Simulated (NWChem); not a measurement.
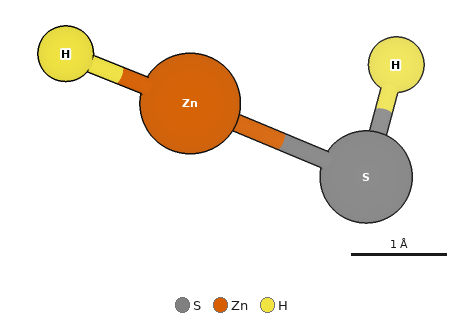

*The structure (ball-and-stick view, seen at a tilt). Sticks mark near contacts.*

Bond lengths as drawn: H–S 1.34 Å, H–Zn 1.53 Å and S–Zn 2.17 Å.

**Single-point calculation of ZnH2S**

- system: ZnH2S
- method: CAM-B3LYP/STO-3G, RKS (NWChem 7.3.0)

The run did not end well.

The input:
```
start h2szn
title "H2SZn CAM-B3LYP"
memory 2200 mb

geometry units angstroms noautosym nocenter noautoz
  S    -1.418240    2.178870    2.942220
  Zn   -0.759340    4.212410    3.328780
  H    -2.246690    2.178170    4.001720
  H    -0.280890    5.644940    3.582710
  bqGe     0.000100     0.000080    -0.000020
  bqH      1.148100    -0.756320     0.680580
  bqH     -1.238800    -0.030020     0.904180
  bqH     -0.329200    -0.669120    -1.340620
  bqH      0.419800     1.455380    -0.244120
end

basis spherical bse
  S library STO-3G
  Zn library STO-3G
  H library STO-3G
  bqGe library Ge STO-3G
  bqH library H STO-3G
end

dft
  xc xcamb88 1.00 lyp 0.81 vwn_5 0.19 hfexch 1.00
  cam 0.33 cam_alpha 0.19 cam_beta 0.46
  grid fine
  convergence energy 1e-08
  direct
  iterations 100
  mulliken
  print low
end

task dft
```

Run on 1 thread of AMD EPYC (Zen 5), 16 GiB of memory available, shared host.

Command:
```bash
nwchem h2szn.nw > h2szn.out
```

Log:
```
Northwest Computational Chemistry Package (NWChem) 7.3.0
             --------------------------------------------------------

           Job information
           ---------------

    nwchem branch   = 7.3.0
    use scalapack   = T
    input           = h2szn.nw
    prefix          = h2szn.
    data base       = ./h2szn.db
    status          = startup
    nproc           =        1

           Memory information
           ------------------

    heap     =     72089598 doubles =      550.0 Mbytes
    stack    =     72089595 doubles =      550.0 Mbytes
    global   =    144179200 doubles =     1100.0 Mbytes (distinct from heap & stack)
    total    =    288358393 doubles =     2200.0 Mbytes
    verify   = yes
    hardfail = no

           Directory information
           ---------------------

  0 permanent = .
  0 scratch   = .

                                NWChem Input Module
                                -------------------

                                  H2SZn CAM-B3LYP
                                  ---------------

 Scaling coordinates for geometry "geometry" by  1.889725989
 (inverse scale =  0.529177249)

                             Geometry "geometry" -> ""
                             -------------------------

 Output coordinates in angstroms (scale by  1.889725989 to convert to a.u.)

  No.       Tag          Charge          X              Y              Z
 ---- ---------------- ---------- -------------- -------------- --------------
    1 S                   16.0000    -1.41824000     2.17887000     2.94222000
    2 Zn                  30.0000    -0.75934000     4.21241000     3.32878000
    3 H                    1.0000    -2.24669000     2.17817000     4.00172000
    4 H                    1.0000    -0.28089000     5.64494000     3.58271000
    5 bqGe                 0.0000     0.00010000     0.00008000    -0.00002000
    6 bqH                  0.0000     1.14810000    -0.75632000     0.68058000
    7 bqH                  0.0000    -1.23880000    -0.03002000     0.90418000
    8 bqH                  0.0000    -0.32920000    -0.66912000    -1.34062000
    9 bqH                  0.0000     0.41980000     1.45538000    -0.24412000

      Atomic Mass
      -----------

      S                 31.972070
      Zn                63.929100
      H                  1.007825

 Effective nuclear repulsion energy (a.u.)     142.0950560308

            Nuclear Dipole moment (a.u.)
            ----------------------------
        X                 Y               Z
 ---------------- ---------------- ----------------
   -90.7061293560   319.4720300609   292.0067903374

            XYZ format geometry
            -------------------
     9
 geometry
 S                    -1.41824000     2.17887000     2.94222000
 Zn                   -0.75934000     4.21241000     3.32878000
 H                    -2.24669000     2.17817000     4.00172000
 H                    -0.28089000     5.64494000     3.58271000
 bqGe                  0.00010000     0.00008000    -0.00002000
 bqH                   1.14810000    -0.75632000     0.68058000
 bqH                  -1.23880000    -0.03002000     0.90418000
 bqH                  -0.32920000    -0.66912000    -1.34062000
 bqH                   0.41980000     1.45538000    -0.24412000

 ==============================================================================
                                internuclear distances
 ------------------------------------------------------------------------------
       center one      |      center two      | atomic units |  angstroms
 ------------------------------------------------------------------------------
    2 Zn               |   1 S                |     4.10504  |     2.17229
    3 H                |   1 S                |     2.54157  |     1.34494
    4 H                |   2 Zn               |     2.89414  |     1.53151
    6 bqH              |   5 bqGe             |     2.89890  |     1.53403
    7 bqH              |   1 S                |     5.68961  |     3.01081
    7 bqH              |   5 bqGe             |     2.89896  |     1.53407
    7 bqH              |   6 bqH              |     4.73368  |     2.50496
    8 bqH              |   5 bqGe             |     2.89904  |     1.53410
    8 bqH              |   6 bqH              |     4.73386  |     2.50505
    8 bqH              |   7 bqH              |     4.73373  |     2.50498
    9 bqH              |   5 bqGe             |     2.89913  |     1.53415
    9 bqH              |   6 bqH              |     4.73455  |     2.50542
    9 bqH              |   7 bqH              |     4.73412  |     2.50519
    9 bqH              |   8 bqH              |     4.73444  |     2.50536
 ------------------------------------------------------------------------------
                         number of included internuclear distances:         14
 ==============================================================================

 ==============================================================================
                                 internuclear angles
 ------------------------------------------------------------------------------
        center 1       |       center 2       |       center 3       |  degrees
 ------------------------------------------------------------------------------
    2 Zn               |   1 S                |   3 H                |    92.70
    2 Zn               |   1 S                |   7 bqH              |   142.11
    3 H                |   1 S                |   7 bqH              |   124.72
    1 S                |   2 Zn               |   4 H                |   179.13
    6 bqH              |   5 bqGe             |   7 bqH              |   109.46
    6 bqH              |   5 bqGe             |   8 bqH              |   109.47
    6 bqH              |   5 bqGe             |   9 bqH              |   109.49
    7 bqH              |   5 bqGe             |   8 bqH              |   109.46
    7 bqH              |   5 bqGe             |   9 bqH              |   109.47
    8 bqH              |   5 bqGe             |   9 bqH              |   109.48
    6 bqH              |   5 bqGe             |   7 bqH              |   109.46
    6 bqH              |   5 bqGe             |   8 bqH              |   109.47
    6 bqH              |   5 bqGe             |   9 bqH              |   109.49
    6 bqH              |   7 bqH              |   8 bqH              |    60.00
    6 bqH              |   7 bqH              |   9 bqH              |    60.01
    6 bqH              |   8 bqH              |   9 bqH              |    60.01
    1 S                |   7 bqH              |   5 bqGe             |   115.64
    1 S                |   7 bqH              |   6 bqH              |   109.26
    1 S                |   7 bqH              |   8 bqH              |   144.63
    1 S                |   7 bqH              |   9 bqH              |    85.11
    7 bqH              |   5 bqGe             |   6 bqH              |   109.46
    7 bqH              |   5 bqGe             |   8 bqH              |   109.46
    7 bqH              |   5 bqGe             |   9 bqH              |   109.47
    6 bqH              |   7 bqH              |   8 bqH              |    60.00
    6 bqH              |   7 bqH              |   9 bqH              |    60.01
    8 bqH              |   7 bqH              |   9 bqH              |    60.01
    8 bqH              |   5 bqGe             |   6 bqH              |   109.47
    8 bqH              |   5 bqGe             |   7 bqH              |   109.46
    8 bqH              |   5 bqGe             |   9 bqH              |   109.48
    8 bqH              |   7 bqH              |   6 bqH              |    60.00
    6 bqH              |   8 bqH              |   9 bqH              |    60.01
    8 bqH              |   7 bqH              |   9 bqH              |    60.01
    9 bqH              |   5 bqGe             |   6 bqH              |   109.49
    9 bqH              |   5 bqGe             |   7 bqH              |   109.47
    9 bqH              |   5 bqGe             |   8 bqH              |   109.48
    9 bqH              |   7 bqH              |   6 bqH              |    60.01
    9 bqH              |   8 bqH              |   6 bqH              |    60.01
    9 bqH              |   7 bqH              |   8 bqH              |    60.01
 ------------------------------------------------------------------------------
                            number of included internuclear angles:         38
 ==============================================================================

                      Basis "ao basis" -> "" (spherical)
                      -----
  [basis functions not shown]

 Summary of "ao basis" -> "" (spherical)
 ------------------------------------------------------------------------------
       Tag                 Description            Shells   Functions and Types
 ---------------- ------------------------------  ------  ---------------------
 S                           STO-3G                  5        9   3s2p
 Zn                          STO-3G                  8       18   4s3p1d
 H                           STO-3G                  1        1   1s
 bqGe                        STO-3G                  8       18   4s3p1d
 bqH                         STO-3G                  1        1   1s

                                 NWChem DFT Module
                                 -----------------

                                  H2SZn CAM-B3LYP

  int_init: cando_txs set to always be  F
  Caching 1-el integrals
   Time after variat. SCF:      0.1

     ---------------------------------------------
      Total Density - Mulliken Population Analysis
     ---------------------------------------------

    Atom       Charge   Shell Charges
 -----------   ------   -------------------------------------------------------
    1 S   16    17.81   2.00  2.00  5.99  1.98  5.83
    2 Zn  30    24.47   2.00  2.00  6.00  2.00  5.94  1.96  4.41  0.17
    3 H    1     1.98   1.98
    4 H    1     1.71   1.71
    5 X    0     1.82   0.00  0.00  0.00  0.08  0.00  1.72  0.02  0.00
    6 X    0     0.05   0.05
    7 X    0     0.05   0.05
    8 X    0     0.05   0.05
    9 X    0     0.05   0.05
   Time prior to 1st pass:      0.1

           Memory utilization after 1st SCF pass:
           Heap Space remaining (MW):       35.24            35240366
          Stack Space remaining (MW):       72.09            72089100

   convergence    iter        energy       DeltaE   RMS-Dens  Diis-err    time
 ---------------- ----- ----------------- --------- --------- ---------  ------
 d= 0,ls=0.0,diis     1  -2122.7534939649 -2.26D+03  1.85D-01  5.10D+01     0.6
 d= 0,ls=0.0,diis     2  -2140.0966879732 -1.73D+01  1.96D-01  1.31D+01     0.9
 d= 0,ls=0.5,diis     3  -2149.6326390310 -9.54D+00  1.35D-01  1.95D+00     1.3
 d= 0,ls=0.5,diis     4  -2152.4481952273 -2.82D+00  1.33D-02  2.51D+00     1.6
 d= 0,ls=0.5,diis     5  -2152.4546397004 -6.44D-03  1.01D-02  3.09D+00     2.0
 d= 0,ls=0.5,diis     6  -2152.2656305189  1.89D-01  5.18D-03  4.27D+00     2.5
  Resetting Diis
 d= 0,ls=0.5,diis     7  -2152.2712351932 -5.60D-03  4.06D-03  4.62D+00     3.0
 d= 0,ls=0.5,diis     8  -2152.2069702370  6.43D-02  1.64D-01  5.08D+00     3.4
 d= 0,ls=0.5,diis     9  -2122.8092676550  2.94D+01  7.87D-02  5.80D+01     4.0
 d= 0,ls=0.5,diis    10  -2143.5776781576 -2.08D+01  4.91D-02  7.77D+01     4.5
 d= 0,ls=0.5,diis    11  -2149.1022757042 -5.52D+00  3.41D-02  3.89D+01     5.0
 d= 0,ls=0.5,diis    12  -2151.8037596450 -2.70D+00  1.99D-02  1.20D+01     5.4
 d= 0,ls=0.5,diis    13  -2152.6401133602 -8.36D-01  1.03D-02  4.74D+00     5.9
 d= 0,ls=0.5,diis    14  -2152.7824959972 -1.42D-01  1.02D-02  3.73D+00     6.4
 d= 0,ls=0.5,diis    15  -2153.0601712380 -2.78D-01  1.37D-02  1.62D+00     6.9
 d= 0,ls=0.5,diis    16  -2153.2817266860 -2.22D-01  8.80D-03  3.13D-01     7.4
 d= 0,ls=0.5,diis    17  -2153.3441249001 -6.24D-02  4.99D-03  5.73D-02     7.9
 d= 0,ls=0.5,diis    18  -2153.3598240182 -1.57D-02  2.83D-03  1.29D-02     8.4
 d= 0,ls=0.5,diis    19  -2153.3641919122 -4.37D-03  1.54D-03  3.88D-03     8.9
 d= 0,ls=0.5,diis    20  -2153.3656770047 -1.49D-03  1.13D-03  2.14D-03     9.4
 d= 0,ls=0.5,diis    21  -2153.3667427066 -1.07D-03  1.07D-03  2.46D-03     9.9
 d= 0,ls=0.5,diis    22  -2153.3679636947 -1.22D-03  1.25D-03  3.64D-03    10.4
 d= 0,ls=0.5,diis    23  -2153.3698656767 -1.90D-03  1.57D-03  6.00D-03    10.9
 d= 0,ls=0.5,diis    24  -2153.3727515460 -2.89D-03  2.14D-03  9.83D-03    11.4
 d= 0,ls=0.5,diis    25  -2153.3779452172 -5.19D-03  2.82D-03  1.61D-02    11.9
 d= 0,ls=0.5,diis    26  -2153.3866910303 -8.75D-03  3.54D-03  2.54D-02    12.4
 d= 0,ls=0.5,diis    27  -2153.3996150793 -1.29D-02  4.55D-03  3.76D-02    12.9
 d= 0,ls=0.5,diis    28  -2153.4174191529 -1.78D-02  5.60D-03  5.18D-02    13.4
 d= 0,ls=0.5,diis    29  -2153.4376035488 -2.02D-02  6.65D-03  6.86D-02    13.9
 d= 0,ls=0.5,diis    30  -2153.4501226606 -1.25D-02  7.48D-03  1.16D-01    14.4
 d= 0,ls=0.5,diis    31  -2153.4384272504  1.17D-02  7.66D-03  2.66D-01    14.8
 d= 0,ls=0.5,diis    32  -2153.3910948325  4.73D-02  7.28D-03  5.79D-01    15.4
 d= 0,ls=0.5,diis    33  -2153.3110708351  8.00D-02  6.66D-03  1.01D+00    15.9
 d= 0,ls=0.5,diis    34  -2153.2112262191  9.98D-02  5.76D-03  1.46D+00    16.4
 d= 0,ls=0.5,diis    35  -2153.1137730194  9.75D-02  4.89D-03  1.78D+00    16.9
 d= 0,ls=0.5,diis    36  -2153.0298981421  8.39D-02  3.59D-03  1.97D+00    17.4
 d= 0,ls=0.5,diis    37  -2152.9792784461  5.06D-02  2.35D-03  2.04D+00    17.9
 d= 0,ls=0.5,diis    38  -2152.9373746337  4.19D-02  1.48D-03  2.09D+00    18.4
 d= 0,ls=0.5,diis    39  -2152.9205967003  1.68D-02  1.54D-03  2.09D+00    18.9
 d= 0,ls=0.5,diis    40  -2152.9564268759 -3.58D-02  2.21D-03  2.04D+00    19.4
 d= 0,ls=0.5,diis    41  -2152.9139691493  4.25D-02  2.37D-03  2.18D+00    20.0
 d= 0,ls=0.5,diis    42  -2152.9334570047 -1.95D-02  5.65D-03  2.14D+00    20.5
 d= 0,ls=0.5,diis    43  -2153.0599067131 -1.26D-01  1.02D-02  1.88D+00    21.0
 d= 0,ls=0.5,diis    44  -2153.2845688103 -2.25D-01  9.81D-03  1.12D+00    21.6
 d= 0,ls=0.5,diis    45  -2153.4372731661 -1.53D-01  7.25D-03  5.11D-01    22.1
 d= 0,ls=0.5,diis    46  -2153.5039937260 -6.67D-02  5.86D-03  1.95D-01    22.6
 d= 0,ls=0.5,diis    47  -2153.5303325296 -2.63D-02  3.59D-03  7.72D-02    23.1
 d= 0,ls=0.5,diis    48  -2153.5399465173 -9.61D-03  4.66D-03  3.69D-02    23.6
 d= 0,ls=0.5,diis    49  -2153.5474407464 -7.49D-03  2.83D-03  6.72D-03    24.1
 d= 0,ls=0.5,diis    50  -2153.5497038904 -2.26D-03  1.97D-03  1.24D-03    24.6
 d= 0,ls=0.5,diis    51  -2153.5505908591 -8.87D-04  1.54D-03  8.19D-04    25.1
 d= 0,ls=0.5,diis    52  -2153.5511163953 -5.26D-04  1.08D-03  9.63D-04    25.6
 d= 0,ls=0.5,diis    53  -2153.5514511462 -3.35D-04  1.32D-03  8.20D-04    26.1
 d= 0,ls=0.5,diis    54  -2153.5517319340 -2.81D-04  9.45D-04  9.84D-04    26.6
 d= 0,ls=0.5,diis    55  -2153.5519004159 -1.68D-04  6.36D-04  8.63D-04    27.2
 d= 0,ls=0.5,diis    56  -2153.5520121718 -1.12D-04  5.43D-04  5.93D-04    27.7
 d= 0,ls=0.5,diis    57  -2153.5520907815 -7.86D-05  5.27D-04  3.80D-04    28.2
 d= 0,ls=0.5,diis    58  -2153.5521444993 -5.37D-05  3.83D-04  2.32D-04    28.7
 d= 0,ls=0.5,diis    59  -2153.5521741912 -2.97D-05  2.52D-04  1.28D-04    29.2
 d= 0,ls=0.5,diis    60  -2153.5521892698 -1.51D-05  1.69D-04  6.87D-05    29.7
 d= 0,ls=0.5,diis    61  -2153.5521973377 -8.07D-06  1.57D-04  3.57D-05    30.2
 d= 0,ls=0.5,diis    62  -2153.5522023060 -4.97D-06  1.09D-04  2.00D-05    30.7
 d= 0,ls=0.5,diis    63  -2153.5522052049 -2.90D-06  1.07D-04  1.07D-05    31.2
 d= 0,ls=0.5,diis    64  -2153.5522073649 -2.16D-06  7.85D-05  5.80D-06    31.7
 d= 0,ls=0.5,diis    65  -2153.5522087609 -1.40D-06  8.47D-05  3.10D-06    32.2
 d= 0,ls=0.5,diis    66  -2153.5522100502 -1.29D-06  6.16D-05  1.85D-06    32.7
 d= 0,ls=0.5,diis    67  -2153.5522109431 -8.93D-07  8.19D-05  1.12D-06    33.2
 d= 0,ls=0.5,diis    68  -2153.5522120621 -1.12D-06  8.74D-05  7.50D-07    33.7
 d= 0,ls=0.5,diis    69  -2153.5522132247 -1.16D-06  8.29D-05  5.60D-07    34.2
 d= 0,ls=0.5,diis    70  -2153.5522143119 -1.09D-06  1.26D-04  4.56D-07    34.7
 d= 0,ls=0.5,diis    71  -2153.5522159373 -1.63D-06  5.00D-05  4.57D-07    35.2
 d= 0,ls=0.5,diis    72  -2153.5522165855 -6.48D-07  8.47D-05  3.84D-07    35.7
 d= 0,ls=0.5,diis    73  -2153.5522176713 -1.09D-06  1.13D-04  4.02D-07    36.2
 d= 0,ls=0.5,diis    74  -2153.5522191163 -1.44D-06  8.24D-05  4.20D-07    36.7
 d= 0,ls=0.5,diis    75  -2153.5522201732 -1.06D-06  1.03D-04  3.83D-07    37.2
 d= 0,ls=0.5,diis    76  -2153.5522214943 -1.32D-06  1.28D-04  3.90D-07    37.7
 d= 0,ls=0.5,diis    77  -2153.5522231256 -1.63D-06  7.29D-05  4.00D-07    38.2
 d= 0,ls=0.5,diis    78  -2153.5522240590 -9.33D-07  1.07D-04  3.38D-07    38.7
 d= 0,ls=0.5,diis    79  -2153.5522254235 -1.36D-06  3.74D-04  3.64D-07    39.2
 d= 0,ls=0.5,diis    80  -2153.5522301152 -4.69D-06  2.48D-04  1.14D-06    39.7
 d= 0,ls=0.5,diis    81  -2153.5522332570 -3.14D-06  1.48D-04  8.57D-07    40.2
 d= 0,ls=0.5,diis    82  -2153.5522351238 -1.87D-06  1.34D-04  6.92D-07    40.7
 d= 0,ls=0.5,diis    83  -2153.5522367842 -1.66D-06  1.19D-05  7.99D-07    41.2
 d= 0,ls=0.5,diis    84  -2153.5522369264 -1.42D-07  4.34D-05  5.41D-07    41.7
 d= 0,ls=0.5,diis    85  -2153.5522363760  5.50D-07  7.18D-05  6.20D-07    42.2
 d= 0,ls=0.5,diis    86  -2153.5522372549 -8.79D-07  9.25D-05  7.24D-07    42.7
 d= 0,ls=0.5,diis    87  -2153.5522384021 -1.15D-06  1.06D-04  8.25D-07    43.2
 d= 0,ls=0.5,diis    88  -2153.5522371370  1.27D-06  1.70D-05  5.62D-07    43.7
 d= 0,ls=0.5,diis    89  -2153.5522373599 -2.23D-07  3.29D-04  3.76D-07    44.2
 d= 0,ls=0.5,diis    90  -2153.5522414550 -4.10D-06  2.18D-04  9.47D-07    44.7
 d= 0,ls=0.5,diis    91  -2153.5522441943 -2.74D-06  3.30D-04  7.05D-07    45.2
 d= 0,ls=0.5,diis    92  -2153.5522482734 -4.08D-06  3.03D-04  1.11D-06    45.7
 d= 0,ls=0.5,diis    93  -2153.5522520313 -3.76D-06  1.41D-04  1.07D-06    46.2
 d= 0,ls=0.5,diis    94  -2153.5522538210 -1.79D-06  2.79D-05  4.79D-07    46.7
 d= 0,ls=0.5,diis    95  -2153.5522541355 -3.15D-07  3.83D-04  2.96D-07    47.2
 d= 0,ls=0.5,diis    96  -2153.5522492888  4.85D-06  2.93D-04  1.56D-06    47.7
 d= 0,ls=0.5,diis    97  -2153.5522456113  3.68D-06  1.91D-05  1.52D-06    48.2
 d= 0,ls=0.5,diis    98  -2153.5522458363 -2.25D-07  2.26D-04  9.65D-07    48.7
 d= 0,ls=0.5,diis    99  -2153.5522486625 -2.83D-06  6.71D-05  1.11D-06    49.2
 d= 0,ls=0.5,diis   100  -2153.5522495195 -8.57D-07  1.31D-05  8.50D-07    49.7

      Calculation failed to converge
      ------------------------------

         Total DFT energy =    -2153.552249388237
      One electron energy =    -3285.646007305927
           Coulomb energy =     1087.592595544750
    Exchange-Corr. energy =      -97.593893657872
 Nuclear repulsion energy =      142.095056030813

 Numeric. integr. density =       47.999999085632

     Total iterative time =     50.1s

     ---------------------------------------------
      Total Density - Mulliken Population Analysis
     ---------------------------------------------

    Atom       Charge   Shell Charges
 -----------   ------   -------------------------------------------------------
    1 S   16    16.04   2.00  2.00  5.95  1.89  4.20
    2 Zn  30    29.79   2.00  2.00  6.00  2.00  5.91  1.63  1.77  8.49
    3 H    1     1.02   1.02
    4 H    1     1.15   1.15
    5 X    0     0.00   0.00  0.00  0.00  0.00 -0.00  0.00  0.00  0.00
    6 X    0    -0.00  -0.00
    7 X    0     0.00   0.00
    8 X    0     0.00   0.00
    9 X    0     0.00   0.00

     -------------------------------------------
      Total Density - Lowdin Population Analysis
     -------------------------------------------

    Atom       Charge   Shell Charges
 -----------   ------   -------------------------------------------------------
    1 S   16    15.96   2.00  2.00  5.93  1.80  4.23
    2 Zn  30    29.85   2.00  2.00  5.99  2.00  5.86  1.61  1.90  8.50
    3 H    1     1.04   1.04
    4 H    1     1.15   1.15
    5 X    0     0.00   0.00  0.00  0.00  0.00  0.00  0.00  0.00  0.00
    6 X    0     0.00   0.00
    7 X    0     0.00   0.00
    8 X    0     0.00   0.00
    9 X    0     0.00   0.00
 ------------------------------------------------------------------------
 dft energy failed                                                                                  0
 ------------------------------------------------------------------------
 ------------------------------------------------------------------------
  current input line :
    36: task dft
 ------------------------------------------------------------------------
 ------------------------------------------------------------------------
 This type of error is most commonly associated with calculations not reaching convergence criteria
 ------------------------------------------------------------------------

0:dft energy failed:Received an Error in Communication
  Errorcode: -1
```

Outcome:

| quantity | value |
| --- | --- |
| outcome | not converged |
| wall time | 51 s |
| peak memory | 0.12 GiB |

What went wrong:

The run did not converge. Its last values are not results. Notes on the run: dft energy failed.
